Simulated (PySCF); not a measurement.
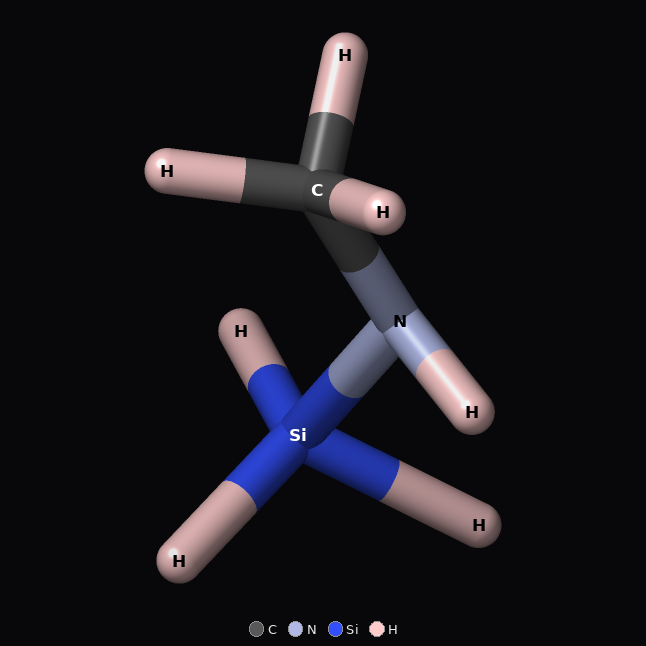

Geometry: a frame of a GFN2-xTB molecular-dynamics simulation, not a minimum. Level of theory: PBE0/pcSseg-1, gas phase (PySCF 2.14.0).

> Give the dipole moment at this level.

1.23 D.

> Give the HOMO–LUMO gap at this level.

6.84 eV.

> Estimate the HOMO energy (Kohn–Sham orbital).

−6.59 eV.

Time and hardware: the PBE0/pcSseg-1 NMR shielding run behind this (10 atoms in its input) took 10 s of wall time on one thread (processor not recorded).
